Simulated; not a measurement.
**C4H10BCl (SMILES CCB(Cl)CC): density, localisation and related maps**

Input file:

```
crystal:
  periodic: [false, false, false]
  atoms:
    - {symbol: C, position_ang: [0.319151, -2.522810, -0.810215]}
    - {symbol: C, position_ang: [0.795680, -1.180397, -0.276116]}
    - {symbol: B, position_ang: [-0.261237, -0.072753, 0.038219]}
    - {symbol: Cl, position_ang: [-1.953194, -0.535812, 0.263120]}
    - {symbol: C, position_ang: [0.138267, 1.433328, 0.158430]}
    - {symbol: C, position_ang: [-0.800636, 2.389691, 0.878254]}
    - {symbol: H, position_ang: [-0.183885, -2.408752, -1.773377]}
    - {symbol: H, position_ang: [-0.395364, -2.988803, -0.129266]}
    - {symbol: H, position_ang: [1.151300, -3.216348, -0.950588]}
    - {symbol: H, position_ang: [1.563696, -0.746942, -0.929568]}
    - {symbol: H, position_ang: [1.323203, -1.326112, 0.681446]}
    - {symbol: H, position_ang: [1.151861, 1.487865, 0.575942]}
    - {symbol: H, position_ang: [0.271681, 1.758106, -0.887199]}
    - {symbol: H, position_ang: [-1.792813, 2.387737, 0.423365]}
    - {symbol: H, position_ang: [-0.927792, 2.105065, 1.925425]}
    - {symbol: H, position_ang: [-0.422718, 3.414335, 0.856428]}
basis:
  gaussian: {orbitals: def2-TZVPP}
hamiltonian: {xc: pbe0, dispersion: d4}
output: {orbitals: {seedname: orbitals}}
```

Command:

```sh
dft run in.yaml --threads 4 --pin off --events-out ev --progress --plain --max-ram 11315MiB
```

Geometry: PBE0-D4/def2-TZVP.

These are results of RKS PBE0-D4/def2-TZVPP, not measurements.

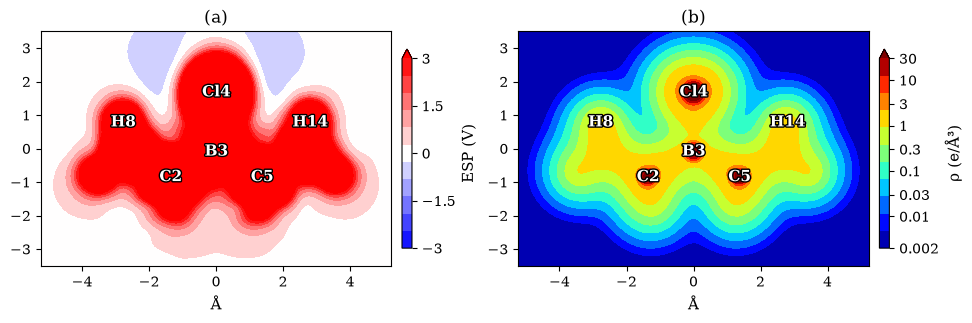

Figure 1. (a) molecular electrostatic potential; (b) total electron density on the plane of atoms C2, B3 and C5.

> Read the bonding off the picture.

- The section cuts through C, B, Cl and H sites.
- C–B (1.56 Å): the density is about 1.5 e/Å³ at the midpoint.
- B–Cl (1.77 Å): the density is about 1.3 e/Å³ at the midpoint.
- In this plane, outside the dense part of the molecule, the potential is most negative (−0.6 V) near Cl4.

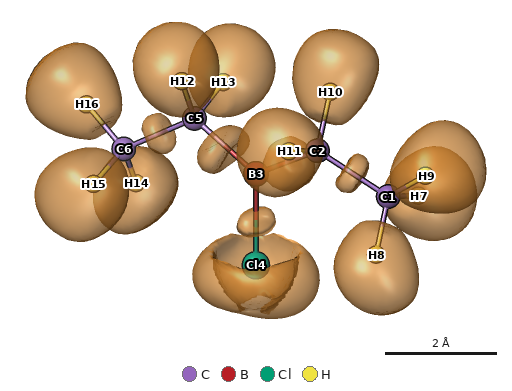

Figure 2. Isosurface of the electron localisation function at 0.85 (orange), seen at a tilt. Only the valence region is drawn (cores and ρ < 0.01 e/Å³ removed).

> Describe the localisation domains.

The surface consists of two regions between bonded B–C atoms (shared pairs), one region between bonded B–Cl atoms (shared pairs), two regions between bonded C–C atoms (shared pairs), ten regions around hydrogen nuclei and one ring or bowl of non-bonding electrons around Cl.


C–C (1.52 Å): the ELF peaks at about 0.95 between the atoms, as expected for a shared electron pair. C–B (1.56 Å): the ELF peaks at about 0.95 between the atoms (localised, covalent bonding).

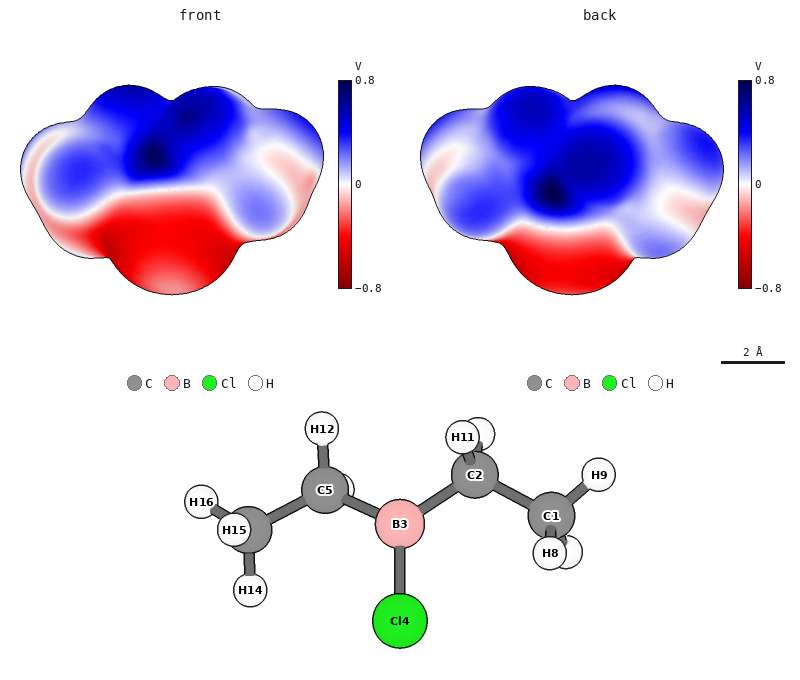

Figure 3. The electrostatic potential painted on the density surface at 0.001 e/bohr³, seen from the front and from behind; red is negative and blue positive. The bare structure is drawn below in the same view.

> Describe the electrostatic potential map.

The most negative region (about −0.6 V, or −14 kcal/mol for a unit charge) lies over Cl4, the most positive (about +0.7 V, or +16 kcal/mol for a unit charge) over B3.

Time and hardware: a run of the PBE0-D4/def2-TZVPP single point behind this (16 atoms in its input) took 6 s on 4 threads of Arm Neoverse V2. The host was shared, so the time is rough. The program was a development build.
